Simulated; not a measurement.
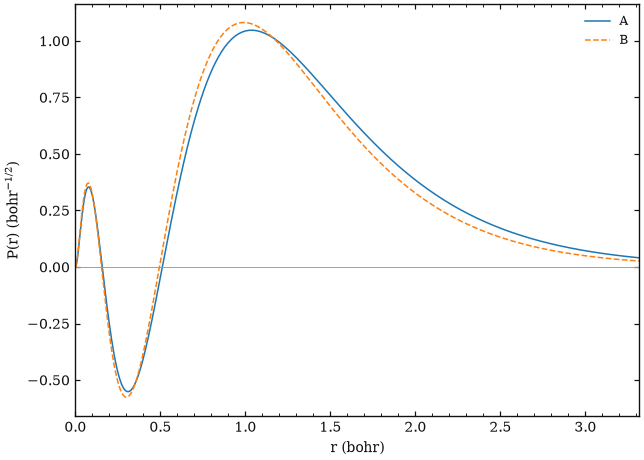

Two nuclei with the same 41 electrons, [Kr] 4d5 (high spin), were computed: Ru³⁺; Tc²⁺. Theory: non-relativistic Kohn-Sham, PBE, spin-polarised, spherical densities, point nucleus (computed with the in-house radial solver).

The plot shows P(r) = r R(r) of the 4p up orbital in both runs.

> Which curve belongs to which run?

A is Tc²⁺ (⟨r⟩ = 1.19 bohr, eigenvalue −61.9 eV); B is Ru³⁺ (⟨r⟩ = 1.12 bohr, eigenvalue −81.2 eV). The larger nuclear charge pulls the orbital in.

Of two timed runs behind this, the shorter took 0.29 s of wall time and the longer 0.3 s, on one thread (processor not recorded).
